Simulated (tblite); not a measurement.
# Geometry relaxation, with input and output: SiH₄S (charge −1) (part 1 of 2)

System: SiH₄S, charge −1, multiplicity 2.
Method: GFN2-xTB geometry optimisation, gas phase (tblite 0.8.0).

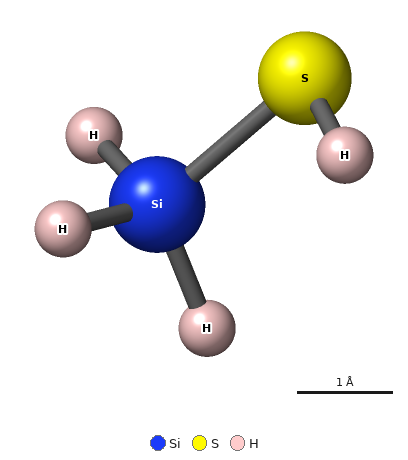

The input geometry (ball-and-stick view, seen at a tilt). Bond lengths as drawn: H–S 1.36 Å, H–Si 1.48 to 1.52 Å and S–Si 2.14 Å.

Input file
```
{"job": {"kind": "relax", "xc": "GFN2-xTB", "basis": "xTB"}, "charge": -1, "multiplicity": 2}
Si    -0.520000    -0.009600    -0.006000
S      1.430300     0.838500    -0.233300
H     -0.720500    -0.583300     1.365800
H     -1.460700     1.159800    -0.239000
H     -0.794400    -1.071200    -1.004300
H      2.079000    -0.330600     0.029900
```

The first line tells a small driver script what to run in tblite; the rest is the geometry in Å.

Command:
```bash
OMP_NUM_THREADS=1 python <driver script> task.json out
```

Log
```
step      E/eV     max force
  0    -194.10312    2.336
  1    -194.22714    1.557
  2    -194.38529    1.278
  3    -194.48522    1.600
  4    -194.72840    1.058
  5    -194.76474    0.520
  6    -194.79056    0.342
  7    -194.79541    0.272
  8    -194.81065    0.344
  9    -194.81859    0.348
 10    -194.82740    0.289
 11    -194.83321    0.246
 12    -194.83629    0.152
 13    -194.83796    0.121
 14    -194.83967    0.141
 15    -194.84371    0.255
 16    -194.85508    0.498
 17    -194.86562    0.841
 18    -194.88178    0.593
 19    -194.89294    0.363
 20    -194.89960    0.129
 21    -194.90051    0.075
 22    -194.90092    0.041
 23    -194.90098    0.027
 24    -194.90105    0.029
 25    -194.90119    0.050
 26    -194.90144    0.068
 27    -194.90174    0.058
 28    -194.90188    0.027
 29    -194.90191    0.008
 30    -194.90388    0.338
 31    -194.90674    0.232
 32    -194.90934    0.112
 33    -194.90965    0.091
 34    -194.91054    0.096
 35    -194.91090    0.104
 36    -194.91180    0.089
 37    -194.91210    0.065
 38    -194.91245    0.064
 39    -194.91304    0.121
 40    -194.91491    0.253
 41    -194.92205    0.617
 42    -194.90638    1.095
 43    -194.93003    0.672
 44    -194.93698    0.667
 45    -194.95773    0.706
 46    -194.97624    0.368
 47    -194.98500    0.202
 48    -194.98789    0.217
 49    -194.99140    0.233
 50    -194.99946    0.220
 51    -195.00522    0.176
 52    -195.00914    0.161
 53    -195.01234    0.153
 54    -195.01570    0.152
 55    -195.01784    0.152
 56    -195.01910    0.130
 57    -195.02008    0.119
 58    -195.02172    0.153
 59    -195.02345    0.142
 60    -195.02447    0.086
 61    -195.02472    0.032
 62    -195.02478    0.025
 63    -195.02482    0.024
 64    -195.02489    0.028
 65    -195.02496    0.026
 66    -195.02500    0.013
 67    -195.02501    0.008
```

Trajectory as extended XYZ (Å, eV, eV/Å), 68 frames, from step=0 to step=67
```
6
Properties=species:S:1:pos:R:3:forces:R:3 step=0 energy=-194.10312
Si   -0.5200   -0.0096   -0.0060   -0.8700  -2.0780   0.6180
S     1.4303    0.8385   -0.2333    0.9580   1.6740  -0.3880
H    -0.7205   -0.5833    1.3658   -0.3630   0.4140  -0.3870
H    -1.4607    1.1598   -0.2390    0.3980   0.0970  -0.0010
H    -0.7944   -1.0712   -1.0043   -0.3720   0.3510   0.0560
H     2.0790   -0.3306    0.0299    0.2490  -0.4590   0.1020
6
Properties=species:S:1:pos:R:3:forces:R:3 step=1 energy=-194.22714
Si   -0.5324   -0.0393    0.0028   -0.9510  -1.1720   0.3810
S     1.4439    0.8624   -0.2388    1.0460   0.9780  -0.2230
H    -0.7257   -0.5773    1.3603   -0.3160   0.1940  -0.1560
H    -1.4550    1.1612   -0.2390    0.5400  -0.1350   0.0420
H    -0.7997   -1.0661   -1.0035   -0.3370   0.0930  -0.0310
H     2.0826   -0.3372    0.0314    0.0180   0.0410  -0.0120
6
Properties=species:S:1:pos:R:3:forces:R:3 step=2 energy=-194.38529
Si   -0.5779   -0.1031    0.0231   -1.0200   0.6960  -0.3280
S     1.4940    0.9151   -0.2509    1.2130  -0.3230   0.0690
H    -0.7414   -0.5662    1.3510   -0.2490  -0.3070   0.7400
H    -1.4299    1.1564   -0.2374    0.6000  -0.5170   0.1280
H    -0.8163   -1.0597   -1.0043   -0.2530  -0.4810  -0.3950
H     2.0852   -0.3390    0.0317   -0.2910   0.9320  -0.2140
6
Properties=species:S:1:pos:R:3:forces:R:3 step=3 energy=-194.48522
Si   -0.6162   -0.1275    0.0286   -1.0010   1.1640  -0.4510
S     1.5378    0.9394   -0.2566    1.1910  -0.6880   0.1490
H    -0.7534   -0.5647    1.3578   -0.1730  -0.4160   0.9320
H    -1.4089    1.1470   -0.2347    0.4770  -0.5500   0.1350
H    -0.8287   -1.0631   -1.0109   -0.1850  -0.6370  -0.5070
H     2.0831   -0.3274    0.0289   -0.3080   1.1270  -0.2580
6
Properties=species:S:1:pos:R:3:forces:R:3 step=4 energy=-194.72840
Si   -0.7763   -0.1973    0.0413   -0.0310   1.0340  -0.2210
S     1.7213    1.0167   -0.2751    0.2760  -0.7220   0.1610
H    -0.7999   -0.5666    1.4017   -0.0010  -0.4560   0.7240
H    -1.3265    1.1038   -0.2225   -0.2260   0.1970  -0.0320
H    -0.8770   -1.0880   -1.0465   -0.0380  -0.7210  -0.4770
H     2.0722   -0.2649    0.0143    0.0200   0.6680  -0.1540
6
Properties=species:S:1:pos:R:3:forces:R:3 step=5 energy=-194.76474
Si   -0.7768   -0.1856    0.0386    0.0060   0.5100  -0.1000
S     1.7256    1.0090   -0.2734    0.2040  -0.4250   0.0930
H    -0.8006   -0.5726    1.4114   -0.0020  -0.3360   0.3330
H    -1.3289    1.1069   -0.2230   -0.2790   0.3280  -0.0590
H    -0.8781   -1.0974   -1.0528   -0.0180  -0.4580  -0.1790
H     2.0727   -0.2567    0.0124    0.0880   0.3810  -0.0890
6
Properties=species:S:1:pos:R:3:forces:R:3 step=6 energy=-194.79056
Si   -0.7651   -0.1639    0.0338   -0.0930   0.0390  -0.0060
S     1.7200    0.9902   -0.2691    0.1340   0.0970  -0.0250
H    -0.7981   -0.5841    1.4207   -0.0100  -0.1650  -0.1050
H    -1.3435    1.1213   -0.2259   -0.2340   0.2460  -0.0420
H    -0.8759   -1.1115   -1.0568   -0.0010  -0.1190   0.1590
H     2.0764   -0.2483    0.0105    0.2040  -0.0970   0.0190
6
Properties=species:S:1:pos:R:3:forces:R:3 step=7 energy=-194.79541
Si   -0.7665   -0.1597    0.0329   -0.1100   0.0010   0.0000
S     1.7235    0.9890   -0.2689    0.1170   0.1400  -0.0340
H    -0.7984   -0.5890    1.4215   -0.0120  -0.1260  -0.1770
H    -1.3488    1.1271   -0.2269   -0.2040   0.1770  -0.0280
H    -0.8762   -1.1165   -1.0556    0.0000  -0.0520   0.2100
H     2.0802   -0.2474    0.0102    0.2100  -0.1400   0.0290
6
Properties=species:S:1:pos:R:3:forces:R:3 step=8 energy=-194.81065
Si   -0.7805   -0.1462    0.0301   -0.1150  -0.0390   0.0030
S     1.7449    0.9918   -0.2699    0.0660   0.1030  -0.0250
H    -0.8012   -0.6096    1.4195   -0.0280   0.0010  -0.3390
H    -1.3705    1.1499   -0.2305   -0.0950  -0.0860   0.0220
H    -0.8785   -1.1358   -1.0457   -0.0070   0.1400   0.3140
H     2.0996   -0.2465    0.0097    0.1800  -0.1190   0.0250
6
Properties=species:S:1:pos:R:3:forces:R:3 step=9 energy=-194.81859
Si   -0.7919   -0.1388    0.0286   -0.0840   0.0000  -0.0060
S     1.7598    0.9956   -0.2710    0.0520  -0.0120   0.0010
H    -0.8035   -0.6221    1.4122   -0.0390   0.0520  -0.3340
H    -1.3853    1.1619   -0.2323   -0.0440  -0.2110   0.0460
H    -0.8801   -1.1450   -1.0341   -0.0200   0.1890   0.2910
H     2.1147   -0.2479    0.0098    0.1360  -0.0170   0.0020
6
Properties=species:S:1:pos:R:3:forces:R:3 step=10 energy=-194.82740
Si   -0.8046   -0.1299    0.0266   -0.0270   0.0820  -0.0220
S     1.7758    0.9985   -0.2719    0.0480  -0.1420   0.0310
H    -0.8064   -0.6350    1.3967   -0.0510   0.0760  -0.2140
H    -1.4038    1.1715   -0.2334   -0.0120  -0.2830   0.0590
H    -0.8819   -1.1512   -1.0147   -0.0390   0.1640   0.1710
H     2.1346   -0.2503    0.0100    0.0820   0.1030  -0.0250
6
Properties=species:S:1:pos:R:3:forces:R:3 step=11 energy=-194.83321
Si   -0.8111   -0.1219    0.0247    0.0320   0.1300  -0.0290
S     1.7844    0.9971   -0.2718    0.0480  -0.1660   0.0370
H    -0.8087   -0.6417    1.3808   -0.0560   0.0640  -0.0470
H    -1.4178    1.1728   -0.2332   -0.0260  -0.2400   0.0490
H    -0.8831   -1.1511   -0.9974   -0.0550   0.0820   0.0210
H     2.1499   -0.2515    0.0101    0.0580   0.1310  -0.0310
6
Properties=species:S:1:pos:R:3:forces:R:3 step=12 energy=-194.83629
Si   -0.8107   -0.1149    0.0231    0.0760   0.0880  -0.0180
S     1.7861    0.9923   -0.2708    0.0480  -0.0940   0.0200
H    -0.8101   -0.6433    1.3706   -0.0570   0.0480   0.0640
H    -1.4267    1.1692   -0.2322   -0.0680  -0.1330   0.0280
H    -0.8840   -1.1484   -0.9873   -0.0620   0.0190  -0.0760
H     2.1590   -0.2513    0.0099    0.0620   0.0720  -0.0180
6
Properties=species:S:1:pos:R:3:forces:R:3 step=13 energy=-194.83796
Si   -0.8067   -0.1095    0.0219    0.0970   0.0010   0.0000
S     1.7852    0.9874   -0.2697    0.0520  -0.0020  -0.0010
H    -0.8114   -0.6427    1.3665   -0.0570   0.0450   0.0920
H    -1.4327    1.1649   -0.2313   -0.1030  -0.0440   0.0110
H    -0.8850   -1.1459   -0.9838   -0.0650   0.0030  -0.1020
H     2.1643   -0.2507    0.0096    0.0770  -0.0040   0.0000
6
Properties=species:S:1:pos:R:3:forces:R:3 step=14 energy=-194.83967
Si   -0.8012   -0.1048    0.0208    0.1080  -0.0890   0.0160
S     1.7857    0.9829   -0.2688    0.0570   0.0860  -0.0200
H    -0.8138   -0.6411    1.3648   -0.0590   0.0470   0.0900
H    -1.4402    1.1601   -0.2302   -0.1310   0.0240  -0.0030
H    -0.8874   -1.1436   -0.9828   -0.0660   0.0070  -0.0990
H     2.1705   -0.2500    0.0094    0.0900  -0.0740   0.0160
6
Properties=species:S:1:pos:R:3:forces:R:3 step=15 energy=-194.84371
Si   -0.7901   -0.0965    0.0188    0.1220  -0.2210   0.0390
S     1.7929    0.9760   -0.2674    0.0700   0.2230  -0.0520
H    -0.8217   -0.6373    1.3627   -0.0630   0.0500   0.0720
H    -1.4599    1.1492   -0.2277   -0.1670   0.1120  -0.0190
H    -0.8954   -1.1391   -0.9822   -0.0700   0.0180  -0.0800
H     2.1880   -0.2487    0.0088    0.1080  -0.1810   0.0400
6
Properties=species:S:1:pos:R:3:forces:R:3 step=16 energy=-194.85508
Si   -0.7636   -0.0771    0.0138    0.1020  -0.3940   0.0660
S     1.8259    0.9631   -0.2651    0.1010   0.4750  -0.1090
H    -0.8489   -0.6275    1.3576   -0.0660   0.0520   0.0210
H    -1.5211    1.1187   -0.2200   -0.1990   0.1940  -0.0340
H    -0.9229   -1.1278   -0.9804   -0.0690   0.0450  -0.0280
H     2.2443   -0.2458    0.0073    0.1320  -0.3720   0.0840
6
Properties=species:S:1:pos:R:3:forces:R:3 step=17 energy=-194.86562
Si   -0.7115   -0.0327    0.0019   -0.3980  -0.3670   0.0590
S     1.9388    0.9432   -0.2625    0.0770   0.8170  -0.1860
H    -0.9278   -0.6052    1.3427    0.0480   0.0710  -0.1230
H    -1.6859    1.0377   -0.1991    0.0380   0.0260  -0.0020
H    -1.0026   -1.1017   -0.9728    0.0560   0.1270   0.0990
H     2.4026   -0.2377    0.0029    0.1800  -0.6730   0.1520
6
Properties=species:S:1:pos:R:3:forces:R:3 step=18 energy=-194.88178
Si   -0.7467   -0.0538    0.0072    0.1440  -0.4490   0.0700
S     1.9297    0.9622   -0.2665    0.0080   0.5780  -0.1310
H    -0.9112   -0.6121    1.3492   -0.0210   0.0260  -0.0270
H    -1.6340    1.0562   -0.2036   -0.2440   0.2880  -0.0530
H    -0.9860   -1.1114   -0.9766   -0.0200   0.0480   0.0300
H     2.3618   -0.2376    0.0035    0.1340  -0.4920   0.1110
6
Properties=species:S:1:pos:R:3:forces:R:3 step=19 energy=-194.89294
Si   -0.7507   -0.0501    0.0058    0.1430  -0.3300   0.0510
S     1.9619    0.9707   -0.2688    0.0380   0.3020  -0.0680
H    -0.9268   -0.6121    1.3439   -0.0120   0.0160   0.0110
H    -1.6647    1.0454   -0.2003   -0.2000   0.2340  -0.0440
H    -1.0015   -1.1099   -0.9710   -0.0140   0.0200  -0.0050
H     2.3955   -0.2404    0.0036    0.0440  -0.2430   0.0550
6
Properties=species:S:1:pos:R:3:forces:R:3 step=20 energy=-194.89960
Si   -0.7536   -0.0482    0.0045    0.0400  -0.1210   0.0220
S     2.0107    0.9823   -0.2721    0.0430   0.0230  -0.0040
H    -0.9504   -0.6101    1.3411    0.0120   0.0030   0.0190
H    -1.7095    1.0294   -0.1953   -0.0620   0.0970  -0.0210
H    -1.0254   -1.1076   -0.9682    0.0060  -0.0010  -0.0160
H     2.4420   -0.2421    0.0032   -0.0390   0.0000   0.0010
6
Properties=species:S:1:pos:R:3:forces:R:3 step=21 energy=-194.90051
Si   -0.7570   -0.0551    0.0060    0.0510  -0.0540   0.0120
S     2.0055    0.9862   -0.2728    0.0460  -0.0320   0.0080
H    -0.9454   -0.6112    1.3451   -0.0020  -0.0040   0.0140
H    -1.6988    1.0368   -0.1971   -0.0380   0.0490  -0.0120
H    -1.0206   -1.1101   -0.9716   -0.0090  -0.0080  -0.0120
H     2.4300   -0.2429    0.0036   -0.0490   0.0500  -0.0110
6
Properties=species:S:1:pos:R:3:forces:R:3 step=22 energy=-194.90092
Si   -0.7582   -0.0604    0.0071    0.0390  -0.0040   0.0030
S     2.0081    0.9886   -0.2733    0.0210  -0.0130   0.0040
H    -0.9452   -0.6105    1.3495   -0.0060  -0.0100  -0.0080
H    -1.6952    1.0387   -0.1976   -0.0080   0.0080  -0.0040
H    -1.0208   -1.1113   -0.9758   -0.0110  -0.0050   0.0100
H     2.4250   -0.2414    0.0033   -0.0340   0.0230  -0.0050
6
Properties=species:S:1:pos:R:3:forces:R:3 step=23 energy=-194.90098
Si   -0.7574   -0.0612    0.0073    0.0250   0.0090  -0.0010
S     2.0076    0.9885   -0.2732    0.0140   0.0080  -0.0010
H    -0.9448   -0.6105    1.3501   -0.0070  -0.0100  -0.0110
H    -1.6941    1.0394   -0.1979    0.0040  -0.0060  -0.0010
H    -1.0205   -1.1116   -0.9764   -0.0110  -0.0030   0.0150
H     2.4228   -0.2410    0.0033   -0.0260   0.0020   0.0000
6
Properties=species:S:1:pos:R:3:forces:R:3 step=24 energy=-194.90105
Si   -0.7561   -0.0617    0.0075    0.0140   0.0180  -0.0050
S     2.0073    0.9886   -0.2732    0.0090   0.0270  -0.0050
H    -0.9445   -0.6107    1.3502   -0.0070  -0.0100  -0.0120
H    -1.6931    1.0398   -0.1981    0.0130  -0.0160   0.0010
H    -1.0204   -1.1117   -0.9764   -0.0100  -0.0020   0.0160
H     2.4205   -0.2406    0.0032   -0.0180  -0.0160   0.0040
6
Properties=species:S:1:pos:R:3:forces:R:3 step=25 energy=-194.90119
Si   -0.7535   -0.0624    0.0077   -0.0030   0.0300  -0.0100
S     2.0071    0.9894   -0.2732    0.0020   0.0490  -0.0100
H    -0.9440   -0.6114    1.3501   -0.0070  -0.0110  -0.0090
H    -1.6904    1.0403   -0.1985    0.0240  -0.0280   0.0040
H    -1.0204   -1.1121   -0.9760   -0.0090  -0.0030   0.0160
H     2.4150   -0.2402    0.0032   -0.0080  -0.0380   0.0090
6
Properties=species:S:1:pos:R:3:forces:R:3 step=26 energy=-194.90144
Si   -0.7488   -0.0636    0.0080   -0.0210   0.0400  -0.0170
S     2.0073    0.9924   -0.2736   -0.0060   0.0660  -0.0130
H    -0.9433   -0.6133    1.3496   -0.0060  -0.0090  -0.0040
H    -1.6844    1.0410   -0.1994    0.0350  -0.0370   0.0080
H    -1.0208   -1.1132   -0.9747   -0.0070  -0.0040   0.0140
H     2.4038   -0.2398    0.0033    0.0050  -0.0560   0.0130
6
Properties=species:S:1:pos:R:3:forces:R:3 step=27 energy=-194.90174
Si   -0.7431   -0.0649    0.0083   -0.0280   0.0350  -0.0180
S     2.0087    0.9975   -0.2742   -0.0100   0.0560  -0.0110
H    -0.9428   -0.6161    1.3485   -0.0040  -0.0050   0.0000
H    -1.6760    1.0416   -0.2005    0.0330  -0.0320   0.0090
H    -1.0218   -1.1148   -0.9724   -0.0040  -0.0050   0.0080
H     2.3887   -0.2397    0.0035    0.0140  -0.0500   0.0110
6
Properties=species:S:1:pos:R:3:forces:R:3 step=28 energy=-194.90188
Si   -0.7409   -0.0651    0.0082   -0.0140   0.0140  -0.0110
S     2.0104    1.0011   -0.2748   -0.0080   0.0250  -0.0040
H    -0.9429   -0.6180    1.3477   -0.0030  -0.0010   0.0010
H    -1.6714    1.0414   -0.2009    0.0170  -0.0120   0.0060
H    -1.0227   -1.1159   -0.9707   -0.0030  -0.0050   0.0020
H     2.3813   -0.2399    0.0037    0.0120  -0.0220   0.0050
6
Properties=species:S:1:pos:R:3:forces:R:3 step=29 energy=-194.90191
Si   -0.7417   -0.0647    0.0079   -0.0010   0.0000  -0.0040
S     2.0109    1.0017   -0.2749   -0.0050   0.0060   0.0010
H    -0.9432   -0.6182    1.3475   -0.0020   0.0010  -0.0010
H    -1.6714    1.0412   -0.2007    0.0050   0.0010   0.0040
H    -1.0230   -1.1162   -0.9703   -0.0040  -0.0050   0.0000
H     2.3821   -0.2402    0.0037    0.0060  -0.0030   0.0010
6
Properties=species:S:1:pos:R:3:forces:R:3 step=30 energy=-194.90388
Si   -0.7397   -0.0697   -0.0064   -0.0590  -0.2320  -0.0230
S     2.0091    1.0035   -0.2688   -0.0500  -0.0030   0.0240
H    -0.7631   -0.5307    1.3960    0.0010   0.0440  -0.2470
H    -1.6305    1.0815   -0.1458    0.0320  -0.0330   0.0000
H    -1.2500   -1.1639   -0.8771    0.0690   0.2240   0.2440
H     2.3882   -0.2356    0.0123    0.0070   0.0000   0.0010
6
Properties=species:S:1:pos:R:3:forces:R:3 step=31 energy=-194.90674
Si   -0.7405   -0.0730   -0.0067   -0.0400  -0.1110  -0.0210
S     2.0084    1.0034   -0.2685   -0.0520  -0.0070   0.0240
H    -0.7631   -0.5301    1.3925    0.0030   0.0220  -0.1830
H    -1.6300    1.0810   -0.1458    0.0470  -0.0500   0.0000
H    -1.2490   -1.1607   -0.8736    0.0350   0.1440   0.1790
H     2.3883   -0.2356    0.0124    0.0070   0.0020   0.0010
6
Properties=species:S:1:pos:R:3:forces:R:3 step=32 energy=-194.90934
Si   -0.7424   -0.0783   -0.0077    0.0300   0.1070  -0.0130
S     2.0061    1.0031   -0.2674   -0.0550  -0.0120   0.0230
H    -0.7629   -0.5290    1.3841    0.0090  -0.0240  -0.0370
H    -1.6280    1.0788   -0.1458    0.0480  -0.0430  -0.0050
H    -1.2474   -1.1540   -0.8654   -0.0400  -0.0320   0.0310
H     2.3886   -0.2355    0.0124    0.0070   0.0040   0.0010
6
Properties=species:S:1:pos:R:3:forces:R:3 step=33 energy=-194.90965
Si   -0.7421   -0.0773   -0.0079    0.0420   0.0780  -0.0190
S     2.0052    1.0029   -0.2670   -0.0520  -0.0100   0.0230
H    -0.7628   -0.5293    1.3831    0.0110  -0.0240  -0.0280
H    -1.6272    1.0781   -0.1458    0.0320  -0.0190  -0.0070
H    -1.2478   -1.1540   -0.8644   -0.0380  -0.0290   0.0310
H     2.3887   -0.2354    0.0124    0.0060   0.0040   0.0010
6
Properties=species:S:1:pos:R:3:forces:R:3 step=34 energy=-194.91054
Si   -0.7392   -0.0725   -0.0098    0.0760  -0.0440  -0.0390
S     2.0000    1.0020   -0.2647   -0.0370  -0.0010   0.0240
H    -0.7618   -0.5309    1.3778    0.0210  -0.0180   0.0070
H    -1.6238    1.0757   -0.1464   -0.0300   0.0740  -0.0160
H    -1.2504   -1.1541   -0.8591   -0.0320  -0.0140   0.0250
H     2.3893   -0.2351    0.0125    0.0020   0.0030   0.0000
6
Properties=species:S:1:pos:R:3:forces:R:3 step=35 energy=-194.91090
Si   -0.7369   -0.0710   -0.0111    0.0680  -0.0670  -0.0410
S     1.9973    1.0016   -0.2633   -0.0290   0.0030   0.0250
H    -0.7611   -0.5319    1.3756    0.0250  -0.0130   0.0140
H    -1.6227    1.0757   -0.1469   -0.0340   0.0840  -0.0170
H    -1.2521   -1.1544   -0.8565   -0.0310  -0.0120   0.0190
H     2.3896   -0.2349    0.0125    0.0000   0.0040   0.0000
```

Cost: the GFN2-xTB geometry optimisation behind this (6 atoms in its input) took 0.06 s of wall time on one thread of Arm Neoverse V2. The host was shared with other jobs, which can slow a run.
